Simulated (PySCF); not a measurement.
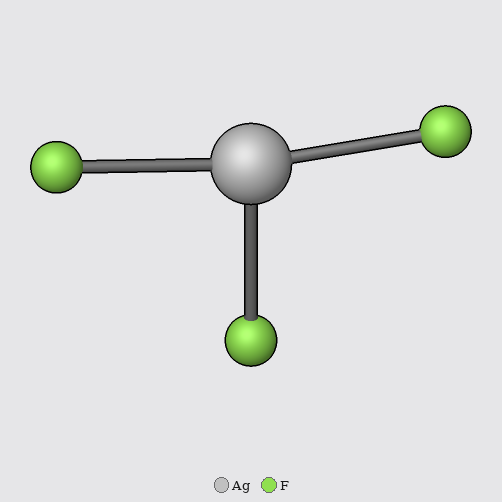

Charge 0, singlet. The geometry was computed by an optimisation with B3LYP/def2-SVP with core potentials. Properties computed with RKS-based B3LYP, Ag def2-SVP with ECP28, F def2-SVP; scalar-relativistic core potentials; density fitting (PySCF 2.14.0).

### Estimate the HOMO energy (Kohn–Sham orbital).

−10.14 eV.

### Give the dipole moment at this level.

2.37 D.

### What is the mean static polarisability?

30.2 bohr³.

### Estimate the HOMO–LUMO gap.

3.00 eV.

The search tried a few shapes and spins; others may lie lower.

Timing: the PySCF run behind this (4 atoms in its input) took 15 s (wall time) on 4 threads (processor not recorded).
